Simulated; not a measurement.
# Molecular dynamics of AlSiH$_{5}$ClOF (part 1 of 3)

- system: AlSiH$_{5}$ClOF
- method: RKS PBE/def2-SVP

It belongs to a series of runs on one base structure; here: dynamics from the highest image of the converged band. Figures and captions count atoms from 1; the log counts them from 0 in places.

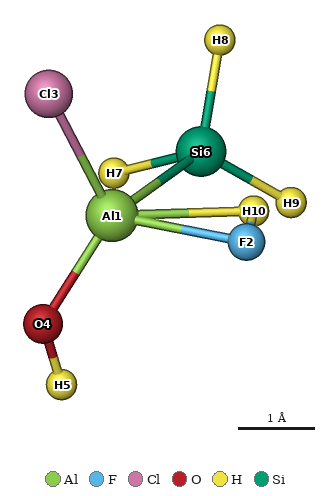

**Figure 1.** The starting structure (ball-and-stick view, seen at a tilt; atoms are numbered from 1 in the order of the input). Sticks mark near contacts.

**The input**
```yaml
crystal:
  periodic: [false, false, false]
  atoms:
    - { symbol: Al, position_ang: [-0.020037, -0.40877, -0.184957] }
    - { symbol: F, position_ang: [0.10308, 0.416698, 1.552227] }
    - { symbol: Cl, position_ang: [1.536513, 0.274631, -1.43174] }
    - { symbol: O, position_ang: [-1.613899, -0.319276, -0.798298] }
    - { symbol: H, position_ang: [-2.417872, -0.623536, -0.352438] }
    - { symbol: Si, position_ang: [0.71108, -2.552076, 1.059838] }
    - { symbol: H, position_ang: [0.052424, -3.50604, 0.092176] }
    - { symbol: H, position_ang: [2.197011, -2.774209, 1.024399] }
    - { symbol: H, position_ang: [0.203072, -2.942808, 2.428512] }
    - { symbol: H, position_ang: [0.364026, -0.628617, 1.683882] }
basis:
  gaussian: { orbitals: def2-SVP }
hamiltonian:
  xc: pbe
md:
  timestep: 0.5
  n_steps: 200
  ensemble: nve
  temperature: 300.0
  initial_velocities: maxwell_boltzmann
  seed: 7915
```

Command:
```bash
dft run input.yaml --threads 2 --pin off --max-ram 3072MiB --backend cpu --events-out ev --progress --plain --runs-dir out
```

**The program's output**
```
Engine: dft, x86_64-unknown-linux-gnu
Functional definition: PBE
  parameter kappa = 0.804
  parameter beta = 0.06672455060314922
  exchange = pbe_x(kappa = kappa, mu = beta*pi^2/3)
  correlation = pbe_c(beta = beta)
1165 factors; their error is unknown
mean field evaluation 1: about -31808.2522 eV, gradient 6.4e1 eV
mean field evaluation 2: about -31723.2486 eV, gradient 1.8e2 eV
mean field evaluation 4: about -31815.0278 eV, gradient 2.1e1 eV
mean field evaluation 8: about -31815.7552 eV, gradient 1.3e-1 eV
mean field evaluation 16: about -31815.6785 eV, gradient 8.7e-4 eV
mean field -31815.67847098 eV, -1169.2046183670 hartree, gradient 7.8e-5 eV, S^2 0.000000; 0 other end points of the search recorded, 0 dependent functions left out
the calculation of the forces begins
reference -31815.67851197 eV, -1169.2046198733 hartree; 33, 33 occupied and 74, 74 virtual orbitals, 1165 factors
md step     0: t =     0.00 fs  T =   300.0 K  F+E_penalty+E_count = -31815.67847098 eV  E_kin = 0.310224 eV  conserved = -31815.36824698 eV  (28 SCF iters)
these checks for a lower state are left out or cut short: starts, cluster_reference, orbital_swaps, neighbouring_geometries, increment
1165 factors; their error is unknown
mean field -31815.67503915 eV, -1169.2044922496 hartree, gradient 1.0e-5 eV, S^2 0.000000; 0 other end points of the search recorded, 0 dependent functions left out
the calculation of the forces begins
reference -31815.67508015 eV, -1169.2044937563 hartree; 33, 33 occupied and 74, 74 virtual orbitals, 1165 factors
md step     1: t =     0.50 fs  T =   296.7 K  F+E_penalty+E_count = -31815.67503915 eV  E_kin = 0.306829 eV  conserved = -31815.36821015 eV  (30 SCF iters)
[... from here on the SCF iterations and repeated set-up lines of each step are left out, up to the last step ...]
md step     2: t =     1.00 fs  T =   288.1 K  F+E_penalty+E_count = -31815.66605193 eV  E_kin = 0.297962 eV  conserved = -31815.36808944 eV  (30 SCF iters)
md step     3: t =     1.50 fs  T =   276.1 K  F+E_penalty+E_count = -31815.65346142 eV  E_kin = 0.285535 eV  conserved = -31815.36792680 eV  (31 SCF iters)
md step     4: t =     2.00 fs  T =   263.1 K  F+E_penalty+E_count = -31815.63987176 eV  E_kin = 0.272100 eV  conserved = -31815.36777149 eV  (30 SCF iters)
md step     5: t =     2.50 fs  T =   251.5 K  F+E_penalty+E_count = -31815.62776043 eV  E_kin = 0.260097 eV  conserved = -31815.36766311 eV  (31 SCF iters)
md step     6: t =     3.00 fs  T =   242.9 K  F+E_penalty+E_count = -31815.61885010 eV  E_kin = 0.251228 eV  conserved = -31815.36762223 eV  (30 SCF iters)
md step     7: t =     3.50 fs  T =   238.0 K  F+E_penalty+E_count = -31815.61377731 eV  E_kin = 0.246130 eV  conserved = -31815.36764753 eV  (31 SCF iters)
md step     8: t =     4.00 fs  T =   236.3 K  F+E_penalty+E_count = -31815.61211575 eV  E_kin = 0.244399 eV  conserved = -31815.36771667 eV  (31 SCF iters)
md step     9: t =     4.50 fs  T =   236.9 K  F+E_penalty+E_count = -31815.61273518 eV  E_kin = 0.244942 eV  conserved = -31815.36779310 eV  (31 SCF iters)
md step    10: t =     5.00 fs  T =   238.4 K  F+E_penalty+E_count = -31815.61437735 eV  E_kin = 0.246536 eV  conserved = -31815.36784111 eV  (30 SCF iters)
md step    11: t =     5.50 fs  T =   240.2 K  F+E_penalty+E_count = -31815.61621160 eV  E_kin = 0.248367 eV  conserved = -31815.36784441 eV  (30 SCF iters)
md step    12: t =     6.00 fs  T =   242.0 K  F+E_penalty+E_count = -31815.61808108 eV  E_kin = 0.250261 eV  conserved = -31815.36782017 eV  (31 SCF iters)
md step    13: t =     6.50 fs  T =   244.1 K  F+E_penalty+E_count = -31815.62025409 eV  E_kin = 0.252445 eV  conserved = -31815.36780860 eV  (31 SCF iters)
md step    14: t =     7.00 fs  T =   246.6 K  F+E_penalty+E_count = -31815.62281662 eV  E_kin = 0.254969 eV  conserved = -31815.36784746 eV  (31 SCF iters)
md step    15: t =     7.50 fs  T =   248.7 K  F+E_penalty+E_count = -31815.62512972 eV  E_kin = 0.257191 eV  conserved = -31815.36793854 eV  (31 SCF iters)
md step    16: t =     8.00 fs  T =   249.3 K  F+E_penalty+E_count = -31815.62581082 eV  E_kin = 0.257769 eV  conserved = -31815.36804178 eV  (31 SCF iters)
md step    17: t =     8.50 fs  T =   246.8 K  F+E_penalty+E_count = -31815.62332096 eV  E_kin = 0.255219 eV  conserved = -31815.36810244 eV  (31 SCF iters)
md step    18: t =     9.00 fs  T =   240.5 K  F+E_penalty+E_count = -31815.61678734 eV  E_kin = 0.248703 eV  conserved = -31815.36808400 eV  (29 SCF iters)
md step    19: t =     9.50 fs  T =   230.7 K  F+E_penalty+E_count = -31815.60656220 eV  E_kin = 0.238577 eV  conserved = -31815.36798567 eV  (31 SCF iters)
md step    20: t =    10.00 fs  T =   218.9 K  F+E_penalty+E_count = -31815.59423951 eV  E_kin = 0.226401 eV  conserved = -31815.36783806 eV  (31 SCF iters)
md step    21: t =    10.50 fs  T =   207.4 K  F+E_penalty+E_count = -31815.58218224 eV  E_kin = 0.214496 eV  conserved = -31815.36768620 eV  (30 SCF iters)
md step    22: t =    11.00 fs  T =   198.5 K  F+E_penalty+E_count = -31815.57281072 eV  E_kin = 0.205237 eV  conserved = -31815.36757329 eV  (31 SCF iters)
md step    23: t =    11.50 fs  T =   193.8 K  F+E_penalty+E_count = -31815.56791668 eV  E_kin = 0.200388 eV  conserved = -31815.36752859 eV  (31 SCF iters)
md step    24: t =    12.00 fs  T =   194.0 K  F+E_penalty+E_count = -31815.56819848 eV  E_kin = 0.200638 eV  conserved = -31815.36756093 eV  (31 SCF iters)
md step    25: t =    12.50 fs  T =   198.7 K  F+E_penalty+E_count = -31815.57312742 eV  E_kin = 0.205471 eV  conserved = -31815.36765630 eV  (31 SCF iters)
md step    26: t =    13.00 fs  T =   206.4 K  F+E_penalty+E_count = -31815.58117960 eV  E_kin = 0.213399 eV  conserved = -31815.36778041 eV  (31 SCF iters)
md step    27: t =    13.50 fs  T =   215.2 K  F+E_penalty+E_count = -31815.59038116 eV  E_kin = 0.222492 eV  conserved = -31815.36788932 eV  (31 SCF iters)
md step    28: t =    14.00 fs  T =   223.4 K  F+E_penalty+E_count = -31815.59899908 eV  E_kin = 0.231053 eV  conserved = -31815.36794602 eV  (31 SCF iters)
md step    29: t =    14.50 fs  T =   230.3 K  F+E_penalty+E_count = -31815.60610871 eV  E_kin = 0.238169 eV  conserved = -31815.36793955 eV  (31 SCF iters)
md step    30: t =    15.00 fs  T =   235.8 K  F+E_penalty+E_count = -31815.61175546 eV  E_kin = 0.243862 eV  conserved = -31815.36789361 eV  (31 SCF iters)
md step    31: t =    15.50 fs  T =   240.6 K  F+E_penalty+E_count = -31815.61660092 eV  E_kin = 0.248750 eV  conserved = -31815.36785126 eV  (31 SCF iters)
md step    32: t =    16.00 fs  T =   245.1 K  F+E_penalty+E_count = -31815.62127505 eV  E_kin = 0.253430 eV  conserved = -31815.36784552 eV  (30 SCF iters)
md step    33: t =    16.50 fs  T =   249.5 K  F+E_penalty+E_count = -31815.62588744 eV  E_kin = 0.258013 eV  conserved = -31815.36787400 eV  (31 SCF iters)
md step    34: t =    17.00 fs  T =   253.5 K  F+E_penalty+E_count = -31815.63006120 eV  E_kin = 0.262159 eV  conserved = -31815.36790191 eV  (31 SCF iters)
md step    35: t =    17.50 fs  T =   256.8 K  F+E_penalty+E_count = -31815.63344524 eV  E_kin = 0.265554 eV  conserved = -31815.36789077 eV  (31 SCF iters)
md step    36: t =    18.00 fs  T =   259.6 K  F+E_penalty+E_count = -31815.63629393 eV  E_kin = 0.268469 eV  conserved = -31815.36782519 eV  (30 SCF iters)
md step    37: t =    18.50 fs  T =   263.0 K  F+E_penalty+E_count = -31815.63969947 eV  E_kin = 0.271976 eV  conserved = -31815.36772329 eV  (30 SCF iters)
md step    38: t =    19.00 fs  T =   268.6 K  F+E_penalty+E_count = -31815.64533012 eV  E_kin = 0.277707 eV  conserved = -31815.36762319 eV  (29 SCF iters)
md step    39: t =    19.50 fs  T =   277.8 K  F+E_penalty+E_count = -31815.65484205 eV  E_kin = 0.287276 eV  conserved = -31815.36756587 eV  (29 SCF iters)
md step    40: t =    20.00 fs  T =   291.7 K  F+E_penalty+E_count = -31815.66924274 eV  E_kin = 0.301664 eV  conserved = -31815.36757903 eV  (29 SCF iters)
md step    41: t =    20.50 fs  T =   310.2 K  F+E_penalty+E_count = -31815.68845075 eV  E_kin = 0.320781 eV  conserved = -31815.36766949 eV  (30 SCF iters)
md step    42: t =    21.00 fs  T =   332.0 K  F+E_penalty+E_count = -31815.71118328 eV  E_kin = 0.343361 eV  conserved = -31815.36782212 eV  (30 SCF iters)
md step    43: t =    21.50 fs  T =   355.1 K  F+E_penalty+E_count = -31815.73520159 eV  E_kin = 0.367200 eV  conserved = -31815.36800122 eV  (30 SCF iters)
md step    44: t =    22.00 fs  T =   376.9 K  F+E_penalty+E_count = -31815.75787568 eV  E_kin = 0.389717 eV  conserved = -31815.36815822 eV  (30 SCF iters)
md step    45: t =    22.50 fs  T =   395.2 K  F+E_penalty+E_count = -31815.77694931 eV  E_kin = 0.408705 eV  conserved = -31815.36824383 eV  (30 SCF iters)
md step    46: t =    23.00 fs  T =   409.1 K  F+E_penalty+E_count = -31815.79130004 eV  E_kin = 0.423073 eV  conserved = -31815.36822713 eV  (30 SCF iters)
md step    47: t =    23.50 fs  T =   419.0 K  F+E_penalty+E_count = -31815.80140342 eV  E_kin = 0.433293 eV  conserved = -31815.36811033 eV  (30 SCF iters)
md step    48: t =    24.00 fs  T =   426.8 K  F+E_penalty+E_count = -31815.80925156 eV  E_kin = 0.441313 eV  conserved = -31815.36793872 eV  (30 SCF iters)
md step    49: t =    24.50 fs  T =   435.1 K  F+E_penalty+E_count = -31815.81765596 eV  E_kin = 0.449879 eV  conserved = -31815.36777687 eV  (31 SCF iters)
md step    50: t =    25.00 fs  T =   446.4 K  F+E_penalty+E_count = -31815.82924254 eV  E_kin = 0.461563 eV  conserved = -31815.36768004 eV  (28 SCF iters)
md step    51: t =    25.50 fs  T =   462.2 K  F+E_penalty+E_count = -31815.84561803 eV  E_kin = 0.477952 eV  conserved = -31815.36766585 eV  (29 SCF iters)
md step    52: t =    26.00 fs  T =   482.9 K  F+E_penalty+E_count = -31815.86708683 eV  E_kin = 0.499368 eV  conserved = -31815.36771892 eV  (29 SCF iters)
md step    53: t =    26.50 fs  T =   507.8 K  F+E_penalty+E_count = -31815.89288862 eV  E_kin = 0.525079 eV  conserved = -31815.36781010 eV  (29 SCF iters)
md step    54: t =    27.00 fs  T =   535.5 K  F+E_penalty+E_count = -31815.92165615 eV  E_kin = 0.553740 eV  conserved = -31815.36791595 eV  (29 SCF iters)
md step    55: t =    27.50 fs  T =   564.5 K  F+E_penalty+E_count = -31815.95179893 eV  E_kin = 0.583776 eV  conserved = -31815.36802277 eV  (29 SCF iters)
md step    56: t =    28.00 fs  T =   593.4 K  F+E_penalty+E_count = -31815.98172669 eV  E_kin = 0.613604 eV  conserved = -31815.36812275 eV  (30 SCF iters)
md step    57: t =    28.50 fs  T =   620.6 K  F+E_penalty+E_count = -31816.00997356 eV  E_kin = 0.641765 eV  conserved = -31815.36820823 eV  (30 SCF iters)
md step    58: t =    29.00 fs  T =   645.1 K  F+E_penalty+E_count = -31816.03530766 eV  E_kin = 0.667038 eV  conserved = -31815.36826965 eV  (27 SCF iters)
md step    59: t =    29.50 fs  T =   665.9 K  F+E_penalty+E_count = -31816.05685854 eV  E_kin = 0.688560 eV  conserved = -31815.36829814 eV  (30 SCF iters)
md step    60: t =    30.00 fs  T =   682.7 K  F+E_penalty+E_count = -31816.07424637 eV  E_kin = 0.705960 eV  conserved = -31815.36828663 eV  (30 SCF iters)
md step    61: t =    30.50 fs  T =   695.7 K  F+E_penalty+E_count = -31816.08769262 eV  E_kin = 0.719461 eV  conserved = -31815.36823146 eV  (30 SCF iters)
md step    62: t =    31.00 fs  T =   705.9 K  F+E_penalty+E_count = -31816.09808888 eV  E_kin = 0.729956 eV  conserved = -31815.36813313 eV  (29 SCF iters)
md step    63: t =    31.50 fs  T =   714.6 K  F+E_penalty+E_count = -31816.10698947 eV  E_kin = 0.738986 eV  conserved = -31815.36800370 eV  (29 SCF iters)
md step    64: t =    32.00 fs  T =   723.9 K  F+E_penalty+E_count = -31816.11643347 eV  E_kin = 0.748562 eV  conserved = -31815.36787192 eV  (29 SCF iters)
md step    65: t =    32.50 fs  T =   735.6 K  F+E_penalty+E_count = -31816.12849285 eV  E_kin = 0.760709 eV  conserved = -31815.36778395 eV  (29 SCF iters)
md step    66: t =    33.00 fs  T =   751.1 K  F+E_penalty+E_count = -31816.14453769 eV  E_kin = 0.776744 eV  conserved = -31815.36779390 eV  (29 SCF iters)
md step    67: t =    33.50 fs  T =   770.3 K  F+E_penalty+E_count = -31816.16443573 eV  E_kin = 0.796508 eV  conserved = -31815.36792760 eV  (29 SCF iters)
md step    68: t =    34.00 fs  T =   791.1 K  F+E_penalty+E_count = -31816.18617977 eV  E_kin = 0.818025 eV  conserved = -31815.36815438 eV  (29 SCF iters)
md step    69: t =    34.50 fs  T =   810.4 K  F+E_penalty+E_count = -31816.20636705 eV  E_kin = 0.837979 eV  conserved = -31815.36838848 eV  (28 SCF iters)
md step    70: t =    35.00 fs  T =   824.9 K  F+E_penalty+E_count = -31816.22151212 eV  E_kin = 0.852986 eV  conserved = -31815.36852639 eV  (29 SCF iters)
md step    71: t =    35.50 fs  T =   832.7 K  F+E_penalty+E_count = -31816.22962631 eV  E_kin = 0.861128 eV  conserved = -31815.36849782 eV  (29 SCF iters)
md step    72: t =    36.00 fs  T =   834.5 K  F+E_penalty+E_count = -31816.23127786 eV  E_kin = 0.862975 eV  conserved = -31815.36830270 eV  (29 SCF iters)
md step    73: t =    36.50 fs  T =   833.2 K  F+E_penalty+E_count = -31816.22958553 eV  E_kin = 0.861574 eV  conserved = -31815.36801197 eV  (29 SCF iters)
md step    74: t =    37.00 fs  T =   833.0 K  F+E_penalty+E_count = -31816.22911608 eV  E_kin = 0.861377 eV  conserved = -31815.36773882 eV  (29 SCF iters)
md step    75: t =    37.50 fs  T =   838.0 K  F+E_penalty+E_count = -31816.23413488 eV  E_kin = 0.866542 eV  conserved = -31815.36759336 eV  (29 SCF iters)
md step    76: t =    38.00 fs  T =   850.3 K  F+E_penalty+E_count = -31816.24692996 eV  E_kin = 0.879297 eV  conserved = -31815.36763309 eV  (30 SCF iters)
md step    77: t =    38.50 fs  T =   869.5 K  F+E_penalty+E_count = -31816.26692123 eV  E_kin = 0.899082 eV  conserved = -31815.36783927 eV  (28 SCF iters)
md step    78: t =    39.00 fs  T =   892.4 K  F+E_penalty+E_count = -31816.29092182 eV  E_kin = 0.922792 eV  conserved = -31815.36812988 eV  (30 SCF iters)
md step    79: t =    39.50 fs  T =   914.8 K  F+E_penalty+E_count = -31816.31440895 eV  E_kin = 0.946018 eV  conserved = -31815.36839045 eV  (30 SCF iters)
md step    80: t =    40.00 fs  T =   933.0 K  F+E_penalty+E_count = -31816.33328040 eV  E_kin = 0.964759 eV  conserved = -31815.36852183 eV  (30 SCF iters)
md step    81: t =    40.50 fs  T =   944.7 K  F+E_penalty+E_count = -31816.34539430 eV  E_kin = 0.976918 eV  conserved = -31815.36847630 eV  (29 SCF iters)
md step    82: t =    41.00 fs  T =   950.6 K  F+E_penalty+E_count = -31816.35132110 eV  E_kin = 0.983045 eV  conserved = -31815.36827585 eV  (30 SCF iters)
md step    83: t =    41.50 fs  T =   953.5 K  F+E_penalty+E_count = -31816.35402701 eV  E_kin = 0.986025 eV  conserved = -31815.36800203 eV  (30 SCF iters)
md step    84: t =    42.00 fs  T =   957.2 K  F+E_penalty+E_count = -31816.35763235 eV  E_kin = 0.989872 eV  conserved = -31815.36776073 eV  (29 SCF iters)
md step    85: t =    42.50 fs  T =   965.3 K  F+E_penalty+E_count = -31816.36580523 eV  E_kin = 0.998176 eV  conserved = -31815.36762905 eV  (29 SCF iters)
md step    86: t =    43.00 fs  T =   979.6 K  F+E_penalty+E_count = -31816.38056795 eV  E_kin = 1.012944 eV  conserved = -31815.36762355 eV  (29 SCF iters)
md step    87: t =    43.50 fs  T =  1000.2 K  F+E_penalty+E_count = -31816.40202470 eV  E_kin = 1.034321 eV  conserved = -31815.36770349 eV  (30 SCF iters)
md step    88: t =    44.00 fs  T =  1026.2 K  F+E_penalty+E_count = -31816.42895094 eV  E_kin = 1.061143 eV  conserved = -31815.36780799 eV  (30 SCF iters)
md step    89: t =    44.50 fs  T =  1055.8 K  F+E_penalty+E_count = -31816.45970654 eV  E_kin = 1.091813 eV  conserved = -31815.36789323 eV  (30 SCF iters)
md step    90: t =    45.00 fs  T =  1087.9 K  F+E_penalty+E_count = -31816.49291483 eV  E_kin = 1.124968 eV  conserved = -31815.36794665 eV  (29 SCF iters)
md step    91: t =    45.50 fs  T =  1121.5 K  F+E_penalty+E_count = -31816.52766920 eV  E_kin = 1.159689 eV  conserved = -31815.36798017 eV  (30 SCF iters)
md step    92: t =    46.00 fs  T =  1155.9 K  F+E_penalty+E_count = -31816.56335594 eV  E_kin = 1.195340 eV  conserved = -31815.36801618 eV  (29 SCF iters)
md step    93: t =    46.50 fs  T =  1190.7 K  F+E_penalty+E_count = -31816.59931885 eV  E_kin = 1.231247 eV  conserved = -31815.36807205 eV  (29 SCF iters)
md step    94: t =    47.00 fs  T =  1224.7 K  F+E_penalty+E_count = -31816.63458537 eV  E_kin = 1.266431 eV  conserved = -31815.36815477 eV  (29 SCF iters)
md step    95: t =    47.50 fs  T =  1256.7 K  F+E_penalty+E_count = -31816.66777680 eV  E_kin = 1.299524 eV  conserved = -31815.36825284 eV  (30 SCF iters)
md step    96: t =    48.00 fs  T =  1285.1 K  F+E_penalty+E_count = -31816.69727945 eV  E_kin = 1.328938 eV  conserved = -31815.36834190 eV  (27 SCF iters)
md step    97: t =    48.50 fs  T =  1308.7 K  F+E_penalty+E_count = -31816.72164985 eV  E_kin = 1.353263 eV  conserved = -31815.36838667 eV  (29 SCF iters)
md step    98: t =    49.00 fs  T =  1326.6 K  F+E_penalty+E_count = -31816.74016781 eV  E_kin = 1.371811 eV  conserved = -31815.36835648 eV  (29 SCF iters)
md step    99: t =    49.50 fs  T =  1339.4 K  F+E_penalty+E_count = -31816.75330612 eV  E_kin = 1.385063 eV  conserved = -31815.36824361 eV  (30 SCF iters)
md step   100: t =    50.00 fs  T =  1348.8 K  F+E_penalty+E_count = -31816.76282245 eV  E_kin = 1.394744 eV  conserved = -31815.36807810 eV  (30 SCF iters)
md step   101: t =    50.50 fs  T =  1357.1 K  F+E_penalty+E_count = -31816.77126378 eV  E_kin = 1.403340 eV  conserved = -31815.36792357 eV  (30 SCF iters)
md step   102: t =    51.00 fs  T =  1366.6 K  F+E_penalty+E_count = -31816.78098316 eV  E_kin = 1.413138 eV  conserved = -31815.36784519 eV  (30 SCF iters)
md step   103: t =    51.50 fs  T =  1378.3 K  F+E_penalty+E_count = -31816.79314661 eV  E_kin = 1.425275 eV  conserved = -31815.36787174 eV  (30 SCF iters)
md step   104: t =    52.00 fs  T =  1391.9 K  F+E_penalty+E_count = -31816.80729471 eV  E_kin = 1.439313 eV  conserved = -31815.36798155 eV  (29 SCF iters)
md step   105: t =    52.50 fs  T =  1405.7 K  F+E_penalty+E_count = -31816.82167670 eV  E_kin = 1.453557 eV  conserved = -31815.36811954 eV  (30 SCF iters)
md step   106: t =    53.00 fs  T =  1417.5 K  F+E_penalty+E_count = -31816.83408557 eV  E_kin = 1.465853 eV  conserved = -31815.36823301 eV  (27 SCF iters)
```

Time and hardware: the PBE/def2-SVP dynamics run behind this (10 atoms in its input) needed 4.9 min on 2 threads of AMD EPYC 7B13 (Zen 3), with a peak memory of 0.16 GiB. The host was shared, so the time is rough. The program was a development build.
